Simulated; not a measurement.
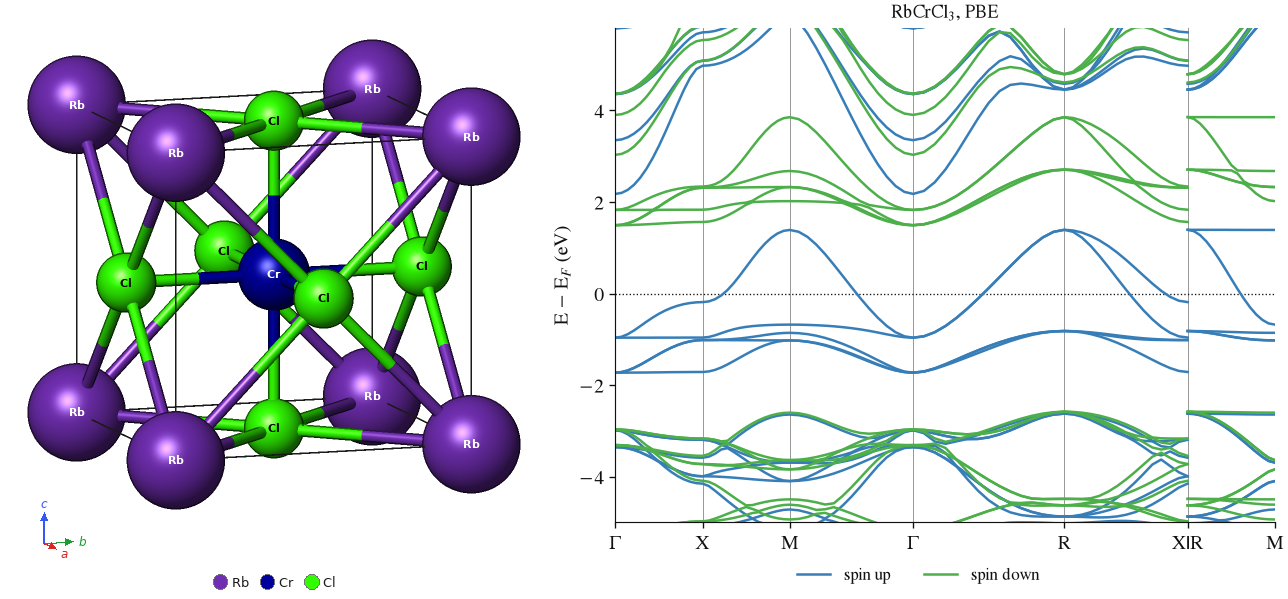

Band structure, beside the structure. Energies are counted from the Fermi level.

Input of the run:

```
crystal:
  lattice:
    - [5.0138136407, 0.0, 0.0]
    - [0.0, 5.0138136407, 0.0]
    - [0.0, 0.0, 5.0138136407]
  atoms:
    - { symbol: Rb, position: [0.0, 0.0, 0.0] }
    - { symbol: Cr, position: [0.5, 0.5, 0.5], spin: 3.84 }
    - { symbol: Cl, position: [0.5, 0.5, 0.0] }
    - { symbol: Cl, position: [0.0, 0.5, 0.5] }
    - { symbol: Cl, position: [0.5, 0.0, 0.5] }
basis:
  ecutwfc: 420
kpoints:
  mp_grid: { grid: [8, 8, 8] }
  band_path:
    path:
      - [[0.0, 0.0, 0.0], [0.0, 0.5, 0.0], [0.5, 0.5, 0.0], [0.0, 0.0, 0.0], [0.5, 0.5, 0.5], [0.0, 0.5, 0.0]]
      - [[0.5, 0.5, 0.5], [0.5, 0.5, 0.0]]
    npoints: 14
hamiltonian:
  xc: pbe
scf:
  occupations: { method: gaussian, width: 0.1 }
  n_extra_bands: 12
output:
  forces: true
  stress: true
  eigenvalues: true
  populations: true
  dos: { projected: true, de: 0.02, nscf_kmesh: { grid: [10, 10, 10] } }
  bader: true
  write_density: true
  write_potential: true
  elf: true
  volumetric_format: npy
magnetization:
  spin_polarized: true
checkpoint:
  read: start.run
  write: ck
  compress: false
  write_wavefunctions: false
  write_every: 100000
```

Launched with:
```bash
dft run input.yaml --threads 1 --pin off --max-ram 2048MiB --backend cpu --events-out ev --progress --plain --runs-dir out
```

> Metal or insulator? Look at both spins.

A half-metal: spin-up bands cross the Fermi level, while the spin-down bands leave a gap of 4.08 eV along the path around it. The cell's moment is 4.0 μB, a whole number as a half-metal requires.

> On which lines of the path do bands cross the Fermi level?

Bands cross the Fermi level on X–M, M–Γ, Γ–R, R–X and R–M, and not on Γ–X.

> Which levels at Γ lie nearest to the Fermi level?

At Γ the nearest levels lie 0.97 eV below and 1.49 eV above the Fermi level.

The structure is an invented one, so it need not be a known or stable phase.

Timing: the run behind this (5 atoms in its input, 2 SCF iterations) took 79 s of wall time on one thread of Arm Neoverse V1, with a peak memory of 0.58 GiB. The host was shared, and the program was a development build.
